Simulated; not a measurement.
SnPH5O2Cl2: several calculations on one system

**1. Relaxation**

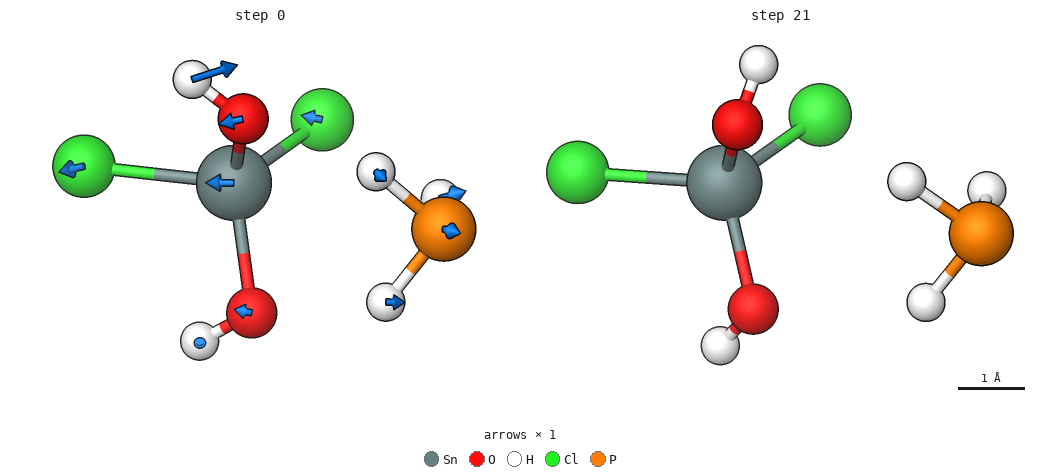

The structure of SnPH5O2Cl2 before (left) and after (right) a relaxation, at one scale. The blue arrows give the displacements, at their true length.

A ball-and-stick model, seen at a tilt.

The run was meant to prepare an end point of a later path (reaction) calculation, from a guessed geometry; whether the relaxed structure still is that end point isn't judged here.

The calculation used RKS BLYP/def2-SVP.

The input:
```yaml
crystal:
  periodic: [false, false, false]
  atoms:
    - { symbol: Sn, position_ang: [-0.050425, -0.020389, 0.078476] }
    - { symbol: O, position_ang: [-0.412216, 0.110296, 2.021174] }
    - { symbol: H, position_ang: [-1.078219, -0.574139, 2.262673] }
    - { symbol: O, position_ang: [1.900759, -0.057717, -0.389133] }
    - { symbol: H, position_ang: [2.051285, -0.868882, -0.924183] }
    - { symbol: Cl, position_ang: [-1.253553, 1.598816, -1.190781] }
    - { symbol: Cl, position_ang: [-0.878758, -2.175293, -0.568681] }
    - { symbol: P, position_ang: [1.65197, 2.882493, 1.540594] }
    - { symbol: H, position_ang: [2.474346, 1.868276, 0.929897] }
    - { symbol: H, position_ang: [0.78678, 3.018359, 0.393267] }
    - { symbol: H, position_ang: [0.800431, 1.95228, 2.209697] }
basis:
  gaussian: { orbitals: def2-SVP }
hamiltonian:
  xc: blyp
relax:
  f_tol: 0.03
  max_steps: 50
```

Launched with:
```bash
dft run input.yaml --threads 4 --pin off --max-ram 5120MiB --backend cpu --events-out ev --progress --plain --runs-dir out
```

> Summarise the run.

The atom that moves furthest after the best rigid fit is H3 (0.78 Å). By element the largest moves are H 0.78 Å, Cl 0.47 Å, Sn 0.46 Å, O 0.40 Å, P 0.35 Å. Among the contacts that change: Sn1–O2 1.980 → 2.002 Å, Sn1–Cl7 2.398 → 2.382 Å, P8–H11 1.428 → 1.441 Å, Sn1–O4 2.007 → 2.000 Å. Bond angles that change, for instance: O2–Sn1–O4 114.0° → 105.3°, O2–Sn1–Cl7 105.1° → 111.7°, O4–Sn1–Cl7 104.9° → 108.9°. Among other motions, groups turn about Sn1–O2 by about 80°, Sn1–O4 by about 20°. Over 18 accepted moves (21 points after the start) the energy falls by 0.130 eV. The largest force component goes from 0.7 to 0.0029 eV/Å. The line search rejected the trial steps at points 11, 15, 17 of the run, counted from 0. The forces were under the threshold at step 16 (counted from 0), but the run went on from there.

Limits of the set-up: the start holds two separate molecules, 2.2 Å apart at their closest, whose relative position is a soft coordinate and is computed without a dispersion correction.

**2. Relaxation**

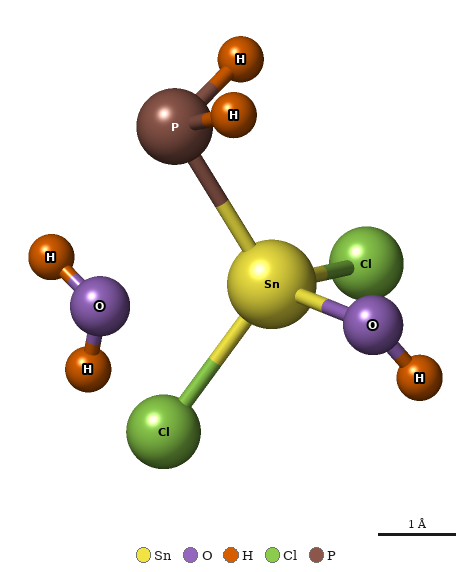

SnPH5O2Cl2, before the relaxation. The picture is a ball-and-stick view, seen at a tilt.

The run was meant to prepare an end point of a later path (reaction) calculation, from a guessed geometry; whether the relaxed structure still is that end point isn't judged here.

All numbers below come from RKS BLYP/def2-SVP.

The input:
```yaml
crystal:
  periodic: [false, false, false]
  atoms:
    - { symbol: Sn, position_ang: [0.266154, 0.654114, -0.346576] }
    - { symbol: O, position_ang: [0.534831, -0.131473, 2.698212] }
    - { symbol: H, position_ang: [-0.226597, -0.693622, 2.431358] }
    - { symbol: O, position_ang: [1.887876, -0.48553, -0.667079] }
    - { symbol: H, position_ang: [1.730813, -1.068743, -1.438427] }
    - { symbol: Cl, position_ang: [-0.459689, 1.481596, -2.485337] }
    - { symbol: Cl, position_ang: [-1.565427, -0.797951, 0.300555] }
    - { symbol: P, position_ang: [0.7073, 2.495259, 1.257624] }
    - { symbol: H, position_ang: [2.093607, 2.122288, 1.34004] }
    - { symbol: H, position_ang: [0.937813, 3.476975, 0.225502] }
    - { symbol: H, position_ang: [0.085718, 0.681186, 3.047127] }
basis:
  gaussian: { orbitals: def2-SVP }
hamiltonian:
  xc: blyp
relax:
  f_tol: 0.03
  max_steps: 50
```

Command:
```bash
dft run input.yaml --threads 4 --pin off --max-ram 5120MiB --backend cpu --events-out ev --progress --plain --runs-dir out
```

### What does the optimiser find from here?

H11 moves most after the best rigid fit: 1.46 Å. By element the largest moves are H 1.46 Å, Cl 0.92 Å, O 0.83 Å, P 0.55 Å, Sn 0.44 Å. Some distances before and after: Sn1–O2 3.156 → 2.555 Å, Sn1–P8 2.482 → 2.567 Å, Sn1–O4 2.008 → 2.042 Å, Sn1–Cl6 2.405 → 2.431 Å. Bond angles that change, for instance: O4–Sn1–Cl6 107.3° → 97.7°, O4–Sn1–P8 112.4° → 121.2°, Cl6–Sn1–P8 111.9° → 107.6°. Among other motions, groups turn about Sn1–O4 by about 40°. After 24 accepted moves (27 points after the start) the energy has fallen by 0.374 eV. The largest force component goes from 0.66 to 0.019 eV/Å. The line search rejected the trial steps at points 3, 12, 22 of the run, counted from 0. Cost: 43 s on 4 threads of AMD EPYC 7B13 (Zen 3) (shared host), peak memory 0.23 GiB.

Step by step:

```
step  E − E(0), eV  largest force component, eV/Å      note
   0        0.0000                         0.6625          
   1       -0.0257                         1.0061          
   2       -0.0261                         1.2403          
   3        0.0232                         2.0113  rejected
   4       -0.0627                         0.6800          
   5       -0.0644                         0.9235          
   6       -0.0801                         0.2539          
   7       -0.0925                         0.1461          
   8       -0.1005                         0.7234          
   9       -0.1121                         0.5885          
  10       -0.1213                         0.4368          
  11       -0.1367                         0.2803          
  12       -0.1156                         0.7341  rejected
  13       -0.1475                         0.1664          
  14       -0.1547                         0.2650          
  15       -0.1676                         0.5899          
  16       -0.1815                         1.2170          
  17       -0.2220                         0.8058          
  18       -0.2769                         0.3908          
  19       -0.3055                         0.4922          
  20       -0.3138                         1.2828          
  21       -0.3544                         0.2366          
  22       -0.3544                         0.2064  rejected
  23       -0.3703                         0.0748          
  24       -0.3707                         0.1969          
  25       -0.3733                         0.0438          
  26       -0.3736                         0.0360          
  27       -0.3739                         0.0187
```

Final geometry:

```xyz
11

Sn    0.0940    0.7972    0.0344
O     0.5470   -0.1655    2.3578
H     1.0902   -0.8465    1.8874
O     1.4388   -0.7386   -0.0134
H     1.5976   -1.0077   -0.9417
Cl   -0.0481    1.1782   -2.3620
Cl   -2.1021   -0.0918    0.5395
P     0.6742    3.0377    1.1454
H     2.0244    2.5737    1.3485
H     0.9924    3.6080   -0.1398
H    -0.3160   -0.6105    2.5069
```

After the run, drawn alike:

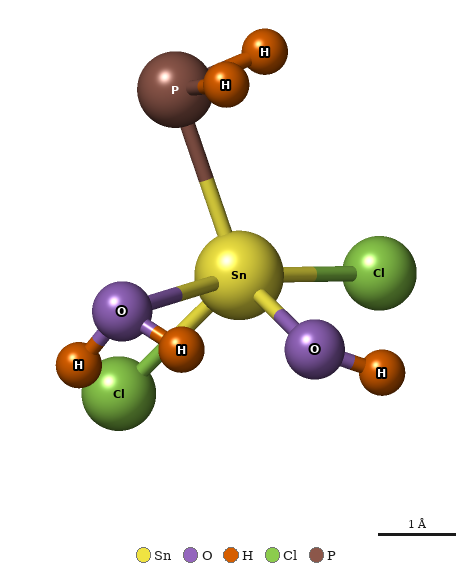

Limits of the set-up: the start holds two separate molecules, 2.5 Å apart at their closest, whose relative position is a soft coordinate and is computed without a dispersion correction.

**3. Path**

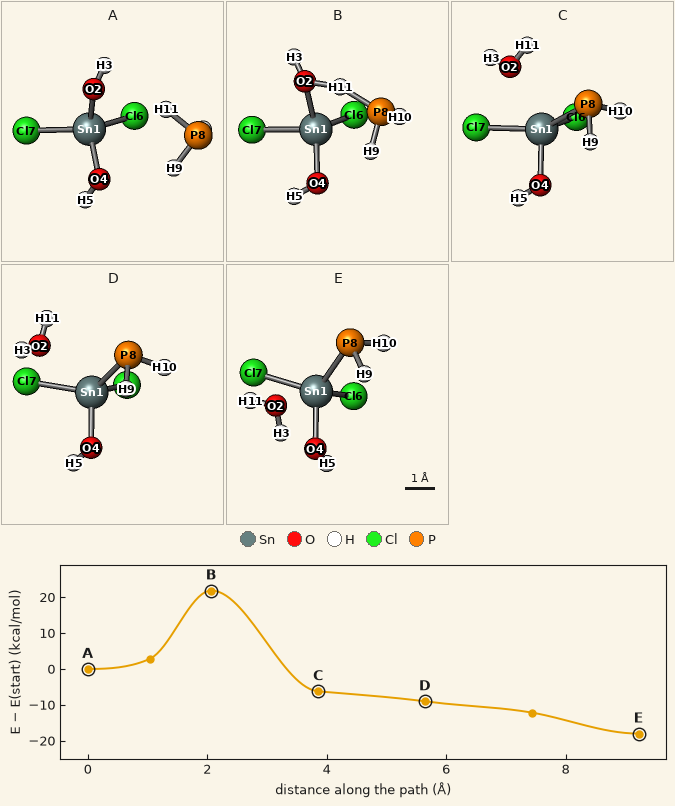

A search for the minimum-energy path of SnPH$_{5}$O$_{2}$Cl$_{2}$, made up at the start of SnH2O2Cl2 and PH$_{3}$ by the nudged elastic band. Images are numbered from 0 (start) to 6 (end). Frames A to E are images 0, 2, 3, 4, 6. The picture is a ball-and-stick view, seen at a tilt.

The calculation used RKS BLYP/def2-SVP. Set-up: 5 movable images; climbing image; force threshold 0.03 eV/Å; iteration limit 60; starting path through a guess of the saddle point.

**Read off the barrier and say what moves.**

The energy climbs by 21.9 kcal/mol to image 2 and then falls by 39.9 kcal/mol, so the end point sits at −18.0 kcal/mol. Breaking: P8–H11 (1.44 → 1.68 at the top → 4.02 Å). Forming: O2–H11 (2.78 → 1.30 at the top → 0.98 Å), Sn1–P8 (4.45 → 3.06 at the top → 2.57 Å). The band is converged.

Limits of the set-up: the start holds two separate molecules, 2.8 Å apart at their closest, whose relative position is a soft coordinate and is computed without a dispersion correction.

The run took 6.8 min on 4 threads of AMD EPYC 7B13 (Zen 3) (shared host), peak memory 0.23 GiB.
